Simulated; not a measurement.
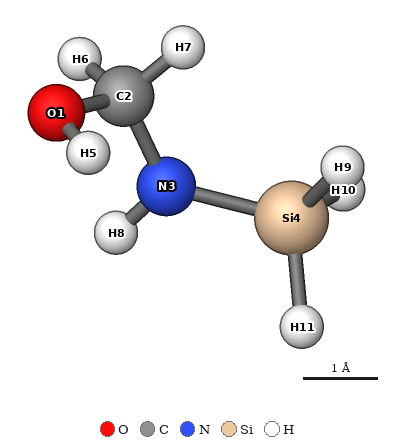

The input geometry (ball-and-stick view, seen at a tilt; atoms are numbered from 1 in the order of the input). Bond lengths as drawn: C–H 1.08 Å, C–N 1.45 Å, C–O 1.43 Å, H–N 1.00 Å, H–O 0.97 Å, H–Si 1.49 Å and N–Si 1.75 Å.

## Frequency calculation of CH7NOSi

The run: frequency calculation of CH7NOSi. Method and program: HF/3-21G, RHF.

The geometry was optimised with HF/3-21G. Figures and captions count atoms from 1; the log counts them from 0 in places.

What the program printed:
```
Functional definition: HF
  name "HF"
  exchange = exact_x
  correlation = 0
673 factors; integrals over basis functions are off by at most 4.8e-4 eV
mean field evaluation 1: about -12452.2605 eV, gradient 3.1e1 eV
mean field evaluation 2: about -12452.4944 eV, gradient 3.2e1 eV
mean field evaluation 4: about -12454.6431 eV, gradient 2.2e0 eV
mean field evaluation 8: about -12454.6635 eV, gradient 4.4e-4 eV
mean field -12454.66349247 eV, -457.7004412743 hartree, gradient 1.5e-5 eV, S^2 0.000000; 0 other end points of the search recorded, 0 dependent functions left out
the calculation of the forces begins
reference -12454.66349247 eV, -457.7004412743 hartree; 21, 21 occupied and 33, 33 virtual orbitals, 673 factors
these checks for a lower state are left out or cut short: stability, starts, cluster_reference, orbital_swaps, neighbouring_geometries, increment
673 factors; integrals over basis functions are off by at most 4.8e-4 eV
mean field evaluation 16: about -12454.6633 eV, gradient 7.3e-3 eV
mean field -12454.66331590 eV, -457.7004347854 hartree, gradient 1.8e-6 eV, S^2 0.000000; 0 other end points of the search recorded, 0 dependent functions left out
[... from here on the field's lines of each further geometry are left out, up to the last ...]
the calculation of the forces begins
reference -12454.66348023 eV, -457.7004408244 hartree; 21, 21 occupied and 33, 33 virtual orbitals, 673 factors
these checks for a lower state are left out or cut short: stability, starts, cluster_reference, orbital_swaps, neighbouring_geometries, increment
673 factors; integrals over basis functions are off by at most 4.8e-4 eV
mean field -12454.66347843 eV, -457.7004407581 hartree, gradient 1.8e-6 eV, S^2 0.000000; 0 other end points of the search recorded, 0 dependent functions left out
the calculation of the forces begins
reference -12454.66347843 eV, -457.7004407581 hartree; 21, 21 occupied and 33, 33 virtual orbitals, 673 factors
Total energy: -12454.66349247 eV, -457.7004412743 hartree
Atom 0 at    -1.282217     1.746793    -0.673922 Å, force    -0.000209     0.000125     0.000103 eV/Å
Atom 1 at    -0.003140     1.248794    -0.258171 Å, force    -0.000352    -0.000364     0.000520 eV/Å
Atom 2 at     0.180122    -0.156261    -0.557759 Å, force     0.000113    -0.000637    -0.001169 eV/Å
Atom 3 at     0.489465    -1.453119     0.576532 Å, force     0.000182     0.001986     0.001059 eV/Å
Atom 4 at    -1.981030     1.179106    -0.320803 Å, force    -0.000039     0.000021    -0.000001 eV/Å
Atom 5 at     0.708032     1.863971    -0.787321 Å, force     0.000164     0.000047    -0.000194 eV/Å
Atom 6 at     0.140090     1.394095     0.806059 Å, force     0.000104    -0.000176    -0.000418 eV/Å
Atom 7 at     0.150908    -0.355581    -1.540159 Å, force     0.000135     0.000797    -0.000393 eV/Å
Atom 8 at    -0.136327    -1.086043     1.876458 Å, force    -0.000396    -0.000859     0.000337 eV/Å
Atom 9 at     1.929797    -1.733577     0.832917 Å, force     0.000171    -0.000953    -0.000200 eV/Å
Atom 10 at    -0.130500    -2.705378     0.067170 Å, force     0.000127     0.000012     0.000357 eV/Å
Dipole moment:     0.085064    -0.258188     0.085089 e Å
Vibrations: 52.98 85.64 289.47 380.27 429.93 635.86 738.22 778.59 869.69 980.57 1066.28 1074.19 1092.53 1128.49 1201.00 1350.13 1485.50 1553.34 1601.07 1703.88 2253.01 2272.08 2288.46 3200.94 3267.99 3750.94 3863.45 cm⁻¹, zero-point energy 2.442148 eV
```

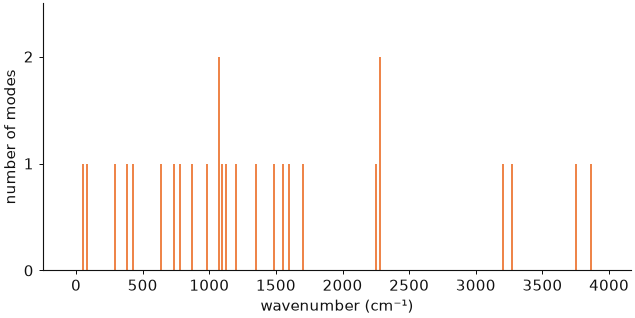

Harmonic vibrational wavenumbers from the force constants; neighbouring modes closer than 17 cm⁻¹ are counted in one stick. 27 modes from 53 to 3863 cm⁻¹, none imaginary.

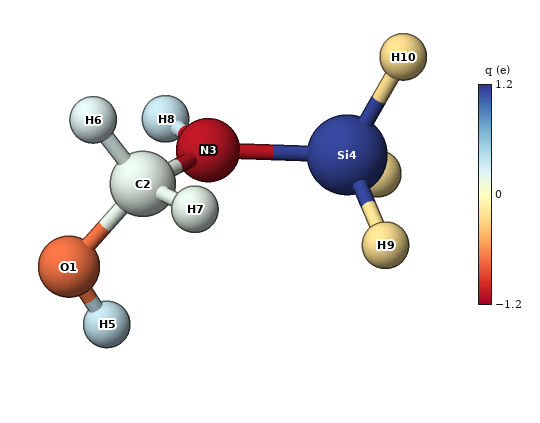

Mulliken charges, as the colour of each atom (ball-and-stick view, seen at a tilt; atoms are numbered from 1 in the order of the input; Mulliken charges depend strongly on the basis). By element: O −0.69, C +0.18, N −1.07, Si +1.13 and H −0.23 to +0.37 e.

The run was set up as follows.

Input file:
```yaml
crystal:
  periodic: [false, false, false]
  atoms:
    - symbol: O
      position_ang: [-1.282217, 1.746793, -0.673922]
    - symbol: C
      position_ang: [-0.003140, 1.248794, -0.258171]
    - symbol: "N"
      position_ang: [0.180122, -0.156261, -0.557759]
    - symbol: Si
      position_ang: [0.489465, -1.453119, 0.576532]
    - symbol: H
      position_ang: [-1.981030, 1.179106, -0.320803]
    - symbol: H
      position_ang: [0.708032, 1.863971, -0.787321]
    - symbol: H
      position_ang: [0.140090, 1.394095, 0.806059]
    - symbol: H
      position_ang: [0.150908, -0.355581, -1.540159]
    - symbol: H
      position_ang: [-0.136327, -1.086043, 1.876458]
    - symbol: H
      position_ang: [1.929797, -1.733577, 0.832917]
    - symbol: H
      position_ang: [-0.130500, -2.705378, 0.067170]
basis:
  gaussian: {orbitals: 3-21G.json}
phonons: {temperatures: {t_min: 298.15, t_max: 298.15, t_step: 1}}
hamiltonian: {xc: hf}
```

Run as:
```bash
dft run input.yaml --threads 1 --pin off --max-ram 3480MiB --events-out events.jsonl --progress --plain --runs-dir runs
```

Summary:

- outcome: converged
- total energy: −457.700441 hartree
- basis functions: 54
- largest force: 0.002 eV/Å
- zero-point energy: 0.089747 hartree
- dipole moment: 1.37 D
- wavenumbers, lowest and highest: 53 and 3863 cm⁻¹
- hardware: 1 thread of Arm Neoverse V2, 24 GiB of memory available, shared host
- wall time: 26 s
- peak memory: 0.095 GiB
